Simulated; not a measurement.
MnSi: geometry relaxation (part 1 of 2)

MnSi (P-6m2, 2 atoms in the cell), computed with DFT, r2SCAN, PAW with the program's default frozen-core files, scalar-relativistic.

The structure was built on a prototype by a generator; it need not be a known phase. Its volume is 0.49 times that of the source entry. The run did not end well. It belongs to a series of runs on one base structure; here: WC relaxed under pressure, PAW files.

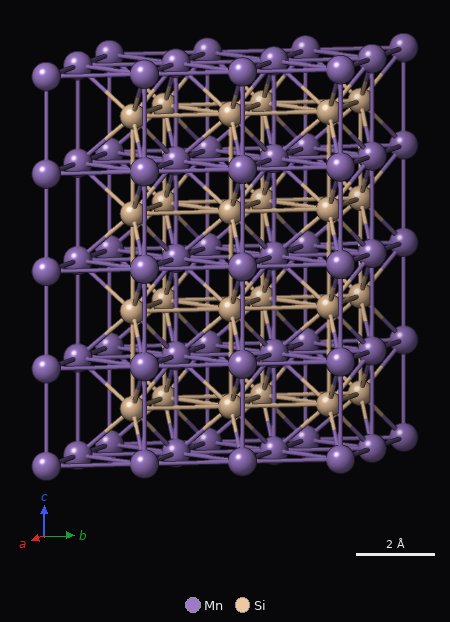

Figure 1. The starting structure (ball-and-stick view of the cell of the calculation, repeated 2 × 3 × 4, seen slightly off an axis). Near neighbours in the crystal (not all of them lie inside the picture): Mn has 8 Mn at 2.54 to 2.59 Å and 6 Si at 1.96 Å; Si has 6 Mn at 1.96 Å and 8 Si at 2.54 to 2.59 Å.

### Input
```yaml
crystal:
  lattice:
    - [2.5898700458, 0.0, 0.0]
    - [-1.2949350229, 2.2428932522, 0.0]
    - [0.0, 0.0, 2.5380726449]
  atoms:
    - { symbol: Mn, position: [0.0, 0.0, 0.0], spin: 3.0 }
    - { symbol: Si, position: [0.3333333333, 0.6666666667, 0.5] }
magnetization:
  spin_polarized: true
kpoints:
  mp_grid: { grid: [18, 18, 16] }
scf:
  occupations: { method: fermi_dirac, width: 0.05 }
hamiltonian:
  xc: r2scan
  pseudopotentials: { kind: paw }
output:
  forces: true
  stress: true
  eigenvalues: true
relax:
  f_tol: 0.005
  max_steps: 40
  cell: { p_target: 280.0, stress_tol: 0.14 }
```

Hardware: 2 threads of Arm Neoverse N1, 24 GiB of memory available, shared host.

Run as:
```bash
dft run input.yaml --threads 2 --pin off --max-ram 7168MiB --backend cpu --events-out ev --progress --plain --runs-dir out
```

### Log
```
Engine: dft, aarch64-unknown-linux-gnu
Pseudopotentials: kind: paw
Pseudopotential: Mn, paw, valence charge 15, recommended cutoff 500 eV (meta_gga), Mn.paw
Pseudopotential: Si, paw, valence charge 4, recommended cutoff 500 eV (meta_gga), Si.paw
Functional definition: r2SCAN
  parameter k0 = 0.174
  parameter k1 = 0.065
  parameter a1 = 4.9479
  exchange = r2scan_x(k0 = k0, k1 = k1, a1 = a1)
  correlation = r2scan_c
Crystal: 2 atoms, lattice volume = 14.743 Å³
Basis set: ecut = 500 eV, 393 PW (Γ), exchange–correlation on 80×80×80 points (64 copies of the dense FFT grid, shifted against one another)
Bands: 15, of which v1, the nominal top of the filled ones, is band 10 counted from 1 (9 counted from 0)
Symmetry: 12 space group operations
Space group: P-6m2 (ITA 187), of the structure as read, at distance tolerance 2.5e-5 Å
Magnetic group: BNS 187.209 (UNI 1439), of the structure as read, at distance tolerance 2.5e-5 Å
k-points: 333 of 5184 (time reversal used)
Non-local potential: Mn, projectors of the file, l = 0: 3, l = 1: 2, l = 2: 3, l = 3: 1
Non-local potential: Si, projectors of the file, l = 0: 2, l = 1: 2, l = 2: 2
PAW form: soft (Blöchl's): semilocal exchange-correlation on the pseudo side does not see the compensation charge
PAW frozen core: Mn, regenerated for the run's functional (the file was generated under x = pbe(κ = 0.804, μ = 0.2195149727645171), c = pbe(β = 0.06672455060314922))
PAW frozen core: Si, regenerated for the run's functional (the file was generated under x = pbe(κ = 0.804, μ = 0.2195149727645171), c = pbe(β = 0.06672455060314922))
PAW one-centre angular grid: Mn, 590 points (default); XC on 160 Gauss nodes
PAW one-centre angular grid: Si, 302 points (default); XC on 160 Gauss nodes
Initial density: superposition of atomic densities (chi_scale 0.1, normalization cell)
Starting moments: Σ|m| = 3 μB on 1 of 2 sites
Initial wavefunctions: pseudopotential atomic-orbital guess
Functional: x = r2scan, c = r2scan; τ floored in thin density (d = 2e-4 eV/Å³)
SCF iter   1: F=—  HF=-4529.453126 eV  |F-HF|=—  |Δ(HF+E_count)|=         —  Δρ=2.16e-1 (↑2.16e-1 ↓6.87e-2)  dr2=5.69e0  dr2_τ=1.01e-1  dr2_m=1.68e0  M=1.395 μB ∫|m|=1.766 μB  β_m=0.56  ethr=3.10e-3  ⟨swp⟩=5.9  Hψ=53675  notcnv=0
Mixer restart at iter 1: flushing history
preconditioner: auto → none  [metal: Δε(μ)=0.001 eV  Ē_g=14.183 eV  σ=0.050 eV  W_gap=0.01  n_scr=8 (ndim 8)  ℏωp=32.1 eV  f_vac=0.000  D(μ)=1.39/eV (n_scr^D=20)  sad-step TF]
SCF iter   2: F=—  HF=-4528.993249 eV  |F-HF|=—  |Δ(HF+E_count)|=   4.60e-1  Δρ=5.85e-2 (↑5.85e-2 ↓4.59e-2)  dr2=2.88e-1  dr2_τ=1.61e-2  dr2_m=2.43e-1  M=1.389 μB ∫|m|=1.787 μB  β_m=1.00  ethr=3.10e-3  ⟨swp⟩=3.4  Hψ=26169  notcnv=0  defer=492  κ⁻¹=1.0e0(r=1)
SCF iter   3: F=—  HF=-4532.888289 eV  |F-HF|=—  |Δ(HF+E_count)|=         —  Δρ=2.33e-1 (↑2.33e-1 ↓1.14e-1)  dr2=2.10e0  dr2_τ=5.77e-2  dr2_m=3.86e0  M=-0.050 μB ∫|m|=0.147 μB  β_m=1.00  ethr=1.52e-3  ⟨swp⟩=2.0  Hψ=13794  notcnv=0  defer=492
Mixer restart at iter 3: flushing history
SCF iter   4: F=—  HF=-4546.665644 eV  |F-HF|=—  |Δ(HF+E_count)|=    1.38e1  Δρ=3.26e-1 (↑3.26e-1 ↓3.19e-1)  dr2=4.70e1  dr2_τ=1.06e-1  dr2_m=5.36e-3  M=0.068 μB ∫|m|=0.120 μB  β_m=0.30  ethr=2.63e-4  ⟨swp⟩=5.9  Hψ=37809  notcnv=0  defer=502
SCF iter   5: F=—  HF=-4538.756236 eV  |F-HF|=—  |Δ(HF+E_count)|=    7.91e0  Δρ=9.11e-2 (↑9.11e-2 ↓8.10e-2)  dr2=2.72e0  dr2_τ=7.46e-2  dr2_m=3.81e-3  M=0.014 μB ∫|m|=0.048 μB  β_m=0.30  ethr=2.63e-4  ⟨swp⟩=5.5  Hψ=41417  notcnv=0  defer=677  κ⁻¹=1.0e0(r=1)
SCF iter   6: F=—  HF=-4537.689871 eV  |F-HF|=—  |Δ(HF+E_count)|=    1.07e0  Δρ=1.19e-2 (↑9.74e-3 ↓1.19e-2)  dr2=5.95e-2  dr2_τ=4.05e-4  dr2_m=1.58e-3  M=0.022 μB ∫|m|=0.053 μB  β_m=0.30  ethr=2.63e-4  ⟨swp⟩=4.7  Hψ=30147  notcnv=0  defer=707  κ⁻¹=5.4e-4(r=2)
SCF iter   7: F=—  HF=-4537.839563 eV  |F-HF|=—  |Δ(HF+E_count)|=   1.50e-1  Δρ=1.22e-2 (↑7.73e-3 ↓1.22e-2)  dr2=6.12e-2  dr2_τ=1.65e-4  dr2_m=1.20e-3  M=0.019 μB ∫|m|=0.043 μB  β_m=0.77  ethr=2.63e-4  ⟨swp⟩=2.0  Hψ=17467  notcnv=0  defer=704  κ⁻¹=5.6e-5(r=3)
SCF iter   8: F=—  HF=-4537.990480 eV  |F-HF|=—  |Δ(HF+E_count)|=   1.51e-1  Δρ=3.44e-3 (↑1.46e-3 ↓3.44e-3)  dr2=2.25e-3  dr2_τ=9.00e-6  dr2_m=2.24e-4  M=0.009 μB ∫|m|=0.018 μB  β_m=0.90  ethr=2.63e-4  ⟨swp⟩=2.8  Hψ=17779  notcnv=0  defer=704  κ⁻¹=2.6e-6(r=4)
SCF iter   9: F=—  HF=-4537.997395 eV  |F-HF|=—  |Δ(HF+E_count)|=   6.92e-3  Δρ=1.35e-3 (↑9.09e-4 ↓1.35e-3)  dr2=4.26e-4  dr2_τ=2.89e-6  dr2_m=1.83e-5  M=0.005 μB ∫|m|=0.010 μB  β_m=1.00  ethr=1.18e-5  ⟨swp⟩=2.4  Hψ=16689  notcnv=0  defer=705  κ⁻¹=7.1e-7(r=5)
SCF iter  10: F=—  HF=-4538.001311 eV  |F-HF|=—  |Δ(HF+E_count)|=   3.92e-3  Δρ=4.94e-4 (↑4.94e-4 ↓4.77e-4)  dr2=6.83e-5  dr2_τ=3.42e-7  dr2_m=1.56e-7  M=0.002 μB ∫|m|=0.004 μB  β_m=0.30  ethr=2.24e-6  ⟨swp⟩=2.5  Hψ=15835  notcnv=0  defer=705  κ⁻¹=6.7e-8(r=6)
SCF iter  11: F=—  HF=-4538.001872 eV  |F-HF|=—  |Δ(HF+E_count)|=   5.61e-4  Δρ=1.41e-4 (↑1.41e-4 ↓1.19e-4)  dr2=1.93e-6  dr2_τ=6.73e-8  dr2_m=3.33e-7  M=0.001 μB ∫|m|=0.001 μB  β_m=0.30  ethr=3.59e-7  ⟨swp⟩=2.0  Hψ=16453  notcnv=0  defer=705  κ⁻¹=8.0e-9(r=7)
SCF iter  12: F=—  HF=-4538.001886 eV  |F-HF|=—  |Δ(HF+E_count)|=   1.46e-5  Δρ=9.37e-5 (↑9.37e-5 ↓7.11e-5)  dr2=4.80e-7  dr2_τ=3.00e-8  dr2_m=4.11e-7  M=0.000 μB ∫|m|=0.001 μB  β_m=0.46  ethr=1.02e-8  ⟨swp⟩=2.1  Hψ=16224  notcnv=0  defer=705  κ⁻¹=2.7e-9(r=8)
SCF iter  13: F=—  HF=-4538.001890 eV  |F-HF|=—  |Δ(HF+E_count)|=   3.61e-6  Δρ=2.02e-5 (↑2.02e-5 ↓1.55e-5)  dr2=3.46e-8  dr2_τ=1.41e-9  dr2_m=2.96e-8  M=0.000 μB ∫|m|=0.000 μB  β_m=0.55  ethr=2.53e-9  ⟨swp⟩=2.0  Hψ=16395  notcnv=0  defer=705  κ⁻¹=2.4e-9(r=8)
SCF iter  14: F=—  HF=-4538.001891 eV  |F-HF|=—  |Δ(HF+E_count)|=   6.69e-7  Δρ=7.29e-6 (↑7.29e-6 ↓6.07e-6)  dr2=8.45e-9  dr2_τ=1.69e-10  dr2_m=3.65e-9  M=0.000 μB ∫|m|=0.000 μB  β_m=1.00  ethr=1.82e-10  ⟨swp⟩=2.1  Hψ=16488  notcnv=0  defer=705  κ⁻¹=7.0e-8(r=8)
SCF iter  15: F=—  HF=-4538.001891 eV  |F-HF|=—  |Δ(HF+E_count)|=   1.86e-7  Δρ=1.91e-6 (↑1.91e-6 ↓1.87e-6)  dr2=2.51e-11  dr2_τ=2.85e-12  dr2_m=4.70e-10  M=0.000 μB ∫|m|=0.000 μB  β_m=1.00  ethr=4.45e-11  ⟨swp⟩=2.1  Hψ=16750  notcnv=0  defer=705  κ⁻¹=5.4e-9(r=8)
SCF iter  16: F=—  HF=-4538.001891 eV  |F-HF|=—  |Δ(HF+E_count)|=   1.25e-8  Δρ=1.43e-6 (↑1.27e-6 ↓1.43e-6)  dr2=2.46e-11  dr2_τ=1.57e-12  dr2_m=2.39e-10  M=0.000 μB ∫|m|=0.000 μB  β_m=1.00  ethr=1.00e-12  ⟨swp⟩=2.9  Hψ=17789  notcnv=0  defer=705  κ⁻¹=7.1e-9(r=8)
SCF iter  17: F=—  HF=-4538.001891 eV  |F-HF|=—  |Δ(HF+E_count)|=   1.06e-8  Δρ=8.47e-7 (↑4.25e-7 ↓8.47e-7)  dr2=4.15e-11  dr2_τ=5.49e-13  dr2_m=4.48e-11  M=0.000 μB ∫|m|=0.000 μB  β_m=0.63  ethr=1.00e-12  ⟨swp⟩=3.1  Hψ=19415  notcnv=0  defer=705  κ⁻¹=1.6e-8(r=8)
SCF iter  18: F=-4538.001891 eV  HF=-4538.001891 eV  |F-HF|=3.64e-11  |Δ(HF+E_count)|=   2.62e-9  Δρ=6.66e-7 (↑6.66e-7 ↓2.82e-7)  dr2=9.28e-11  dr2_τ=4.27e-13  dr2_m=8.92e-12  M=0.000 μB ∫|m|=0.000 μB  ethr=1.00e-12  ⟨swp⟩=8.6  Hψ=44486  notcnv=0
WARN: the starting moments were not kept: the SCF closed with an absolute magnetisation of 1.4e-6 μB, where they sum to 3 μB in size (1 site). That is at most 0.1 of that sum. Measured as dr2_m measures the in/out step, that magnetisation stands 2.3e-12 eV from none, at or under the dr2_threshold of 1.0e-7 eV: it is no larger than a step whose dr2_m would equal this threshold. The system may hold no moment; this SCF shows only that its start led to no more than that. To try another start: raise the starting moments (crystal.atoms[].spin, magnetization.per_species, magnetization.initial_magnetization, or on a non-collinear deck that types none of these the spinor_matrix: blocks that start its atoms; where the total moment is fixed, keep their sum and leave initial_magnetization as it is; typed ones take the place of any that the run laid by itself, positive ones on a crystal's lanthanoids without a Hubbard term where scf.initial_density.shell_occupations: [] is typed) or, if the notice of its spin-set hold's release reads "site moments contracting" or "site moments show no strong build", lengthen the hold (scf.mixing.spin_hold: { on: { confirm: 4 } }). Each may lead to a state that holds a moment. A second SCF, from the converged charge density, with the starting moments and any scf.initial_density.shell_occupations laid on it anew, would have followed, and was not run: the deck does not ask for one (magnetization.retry_lost_moments is false, the default). To let it run, set magnetization.retry_lost_moments: true and run the deck again, where that key's refused combinations let it; where memory then withholds it, that run's warning says so.
SCF 1 converged in 18 iterations: F = -4538.001891 eV  dr2 = 9.28e-11
  greatest PAW one-centre occupation: 1.005 electrons in one spin orbital (limit 2), on the Mn atom at site 0 (counted from 0), in its partial waves of l = 1
relax step   1: F+E_penalty+E_count = -4538.00189077 eV  Δ(F+E_penalty+E_count) = +0.000e0 eV  max|allowed force component| = 3.701e-17 eV/Å  Δτ_max = 0.0000 Å  P = +266.793 GPa  Ω = 14.743 Å³  (18 SCF iters, dr2 threshold 1.00e-7 eV, accepted)
Crystal: 2 atoms, lattice volume = 14.323 Å³
Basis set: ecut = 500 eV, 363 PW (Γ), exchange–correlation on 80×80×80 points (64 copies of the dense FFT grid, shifted against one another)
Initial density: handed on by an earlier stage of this run
Starting moments: Σ|m| = 3 μB on 1 of 2 sites; this step starts from the density that it was given
Initial wavefunctions: those handed on with the density
iter 1 solved again at ethr=2.40e-4 eV; its pass at ethr=3.10e-3 eV (dr2=4.56e-2 eV) is discarded
SCF iter   1: F=—  HF=-4537.611687 eV  |F-HF|=—  |Δ(HF+E_count)|=         —  Δρ=2.12e-2 (↑7.82e-3 ↓2.12e-2)  dr2=4.51e-2  dr2_τ=1.88e-2  dr2_m=1.65e-2  M=0.050 μB ∫|m|=0.065 μB  β_m=0.71  ethr=2.40e-4  ⟨swp⟩=2.7  Hψ=81286  notcnv=0  defer=2
preconditioner: auto → none  [metal: Δε(μ)=0.010 eV  Ē_g=14.245 eV  σ=0.050 eV  W_gap=0.05  n_scr=2 (ndim 8)  ℏωp=32.5 eV  f_vac=0.000  D(μ)=0.54/eV (n_scr^D=2)]
SCF iter   2: F=—  HF=-4537.685367 eV  |F-HF|=—  |Δ(HF+E_count)|=   7.37e-2  Δρ=1.14e-2 (↑5.60e-3 ↓1.14e-2)  dr2=1.57e-2  dr2_τ=1.72e-4  dr2_m=3.61e-3  M=0.027 μB ∫|m|=0.035 μB  β_m=0.45  ethr=2.37e-4  ⟨swp⟩=3.0  Hψ=20154  notcnv=0  defer=1  κ⁻¹=1.0e0(r=1)
SCF iter   3: F=—  HF=-4537.692258 eV  |F-HF|=—  |Δ(HF+E_count)|=   6.89e-3  Δρ=4.87e-3 (↑2.92e-3 ↓4.87e-3)  dr2=2.75e-3  dr2_τ=5.05e-5  dr2_m=5.96e-4  M=0.012 μB ∫|m|=0.016 μB  β_m=0.41  ethr=8.24e-5  ⟨swp⟩=3.0  Hψ=19027  notcnv=0  defer=14  κ⁻¹=1.4e-1(r=2)
SCF iter   4: F=—  HF=-4537.693974 eV  |F-HF|=—  |Δ(HF+E_count)|=   1.72e-3  Δρ=1.99e-3 (↑1.99e-3 ↓1.61e-3)  dr2=2.07e-4  dr2_τ=1.12e-5  dr2_m=2.26e-4  M=0.005 μB ∫|m|=0.007 μB  β_m=0.42  ethr=1.45e-5  ⟨swp⟩=2.3  Hψ=19378  notcnv=0  defer=53  κ⁻¹=2.9e-2(r=3)
SCF iter   5: F=—  HF=-4537.694399 eV  |F-HF|=—  |Δ(HF+E_count)|=   4.25e-4  Δρ=1.18e-3 (↑1.01e-3 ↓1.18e-3)  dr2=6.54e-5  dr2_τ=3.06e-6  dr2_m=9.74e-5  M=0.003 μB ∫|m|=0.005 μB  β_m=0.55  ethr=1.09e-6  ⟨swp⟩=2.4  Hψ=15679  notcnv=0  defer=53  κ⁻¹=2.0e-3(r=4)
SCF iter   6: F=—  HF=-4537.694724 eV  |F-HF|=—  |Δ(HF+E_count)|=   3.25e-4  Δρ=1.81e-4 (↑1.19e-4 ↓1.81e-4)  dr2=4.56e-6  dr2_τ=4.07e-8  dr2_m=1.15e-6  M=0.002 μB ∫|m|=0.002 μB  β_m=1.00  ethr=3.44e-7  ⟨swp⟩=2.0  Hψ=16405  notcnv=0  defer=54  κ⁻¹=4.4e-5(r=5)
SCF iter   7: F=—  HF=-4537.694740 eV  |F-HF|=—  |Δ(HF+E_count)|=   1.59e-5  Δρ=1.06e-4 (↑5.87e-5 ↓1.06e-4)  dr2=1.53e-6  dr2_τ=9.98e-9  dr2_m=4.53e-7  M=0.001 μB ∫|m|=0.002 μB  β_m=0.75  ethr=2.40e-8  ⟨swp⟩=2.2  Hψ=14244  notcnv=0  defer=54  κ⁻¹=1.6e-5(r=6)
SCF iter   8: F=—  HF=-4537.694748 eV  |F-HF|=—  |Δ(HF+E_count)|=   8.07e-6  Δρ=4.40e-5 (↑3.19e-5 ↓4.40e-5)  dr2=2.53e-7  dr2_τ=4.29e-9  dr2_m=1.14e-7  M=0.001 μB ∫|m|=0.001 μB  β_m=1.00  ethr=8.05e-9  ⟨swp⟩=2.2  Hψ=16187  notcnv=0  defer=54  κ⁻¹=1.3e-6(r=7)
SCF iter   9: F=—  HF=-4537.694750 eV  |F-HF|=—  |Δ(HF+E_count)|=   1.92e-6  Δρ=1.78e-5 (↑1.78e-5 ↓1.64e-5)  dr2=2.18e-8  dr2_τ=9.30e-10  dr2_m=1.47e-8  M=0.000 μB ∫|m|=0.000 μB  β_m=1.00  ethr=1.33e-9  ⟨swp⟩=2.7  Hψ=16874  notcnv=0  defer=56  κ⁻¹=2.4e-7(r=8)
SCF iter  10: F=—  HF=-4537.694751 eV  |F-HF|=—  |Δ(HF+E_count)|=   2.94e-7  Δρ=8.35e-6 (↑8.35e-6 ↓8.04e-6)  dr2=1.91e-9  dr2_τ=9.67e-11  dr2_m=6.98e-9  M=0.000 μB ∫|m|=0.000 μB  β_m=1.00  ethr=1.15e-10  ⟨swp⟩=2.6  Hψ=16918  notcnv=0  defer=56  κ⁻¹=2.7e-7(r=8)
SCF iter  11: F=—  HF=-4537.694751 eV  |F-HF|=—  |Δ(HF+E_count)|=   9.07e-8  Δρ=3.58e-6 (↑3.58e-6 ↓2.18e-6)  dr2=9.11e-10  dr2_τ=1.31e-11  dr2_m=8.96e-10  M=0.000 μB ∫|m|=0.000 μB  β_m=0.65  ethr=1.01e-11  ⟨swp⟩=3.1  Hψ=21305  notcnv=0  defer=56  κ⁻¹=2.1e-7(r=8)
SCF iter  12: F=—  HF=-4537.694751 eV  |F-HF|=—  |Δ(HF+E_count)|=   1.57e-8  Δρ=1.43e-6 (↑1.43e-6 ↓8.87e-7)  dr2=3.51e-10  dr2_τ=3.26e-12  dr2_m=6.58e-11  M=0.000 μB ∫|m|=0.000 μB  β_m=0.55  ethr=4.80e-12  ⟨swp⟩=3.0  Hψ=18436  notcnv=0  defer=56  κ⁻¹=3.8e-7(r=8)
SCF iter  13: F=-4537.694751 eV  HF=-4537.694751 eV  |F-HF|=4.73e-11  |Δ(HF+E_count)|=   2.56e-9  Δρ=1.09e-6 (↑7.22e-7 ↓1.09e-6)  dr2=3.67e-10  dr2_τ=1.24e-12  dr2_m=8.49e-12  M=0.000 μB ∫|m|=0.000 μB  ethr=1.85e-12  ⟨swp⟩=3.2  Hψ=34719  notcnv=0
the search or the solves at the SCF's close seem to have found levels that the self-consistency loop had missed (the run counts 1). By its estimate they hold under 1e-12 electrons; where the run keeps them, the occupations were computed again with them
the starting moments were not kept: the SCF closed with an absolute magnetisation of 1.0e-5 μB, where they sum to 3 μB in size (1 site). That is at most 0.1 of that sum. Measured as dr2_m measures the in/out step, that magnetisation stands 1.8e-10 eV from none, at or under the dr2_threshold of 2.0e-7 eV: it is no larger than a step whose dr2_m would equal this threshold.
SCF 2 converged in 13 iterations: F = -4537.694751 eV  dr2 = 3.67e-10
  greatest PAW one-centre occupation: 1.006 electrons in one spin orbital (limit 2), on the Mn atom at site 0 (counted from 0), in its partial waves of l = 1
relax step   2: F+E_penalty+E_count = -4537.69475071 eV  Δ(F+E_penalty+E_count) = +3.071e-1 eV  max|allowed force component| = 5.551e-17 eV/Å  Δτ_max = 0.0000 Å  P = +287.478 GPa  Ω = 14.323 Å³  energy of the carried Pulay correction = +1.716e-4 eV  (13 SCF iters, dr2 threshold 2.00e-7 eV, accepted)
[... from here on the SCF iterations and repeated set-up lines of each step are left out, up to the last step ...]
SCF 3 converged in 15 iterations: F = -4537.982499 eV  dr2 = 4.48e-10
relax step   3: F+E_penalty+E_count = -4537.98249893 eV  Δ(F+E_penalty+E_count) = -2.877e-1 eV  max|allowed force component| = 9.714e-17 eV/Å  Δτ_max = 0.0000 Å  P = +279.957 GPa  Ω = 14.347 Å³  energy of the carried Pulay correction = +4.044e-5 eV  (15 SCF iters, dr2 threshold 2.00e-7 eV, accepted)
SCF 4 converged in 16 iterations: F = -4538.132334 eV  dr2 = 5.00e-12
```

Time and hardware: the run behind this (2 atoms in its input) was stopped at its time limit after 8.4 min of wall time on 2 threads of Arm Neoverse N1. The machine was shared, so the time is rough. The program was a development build.
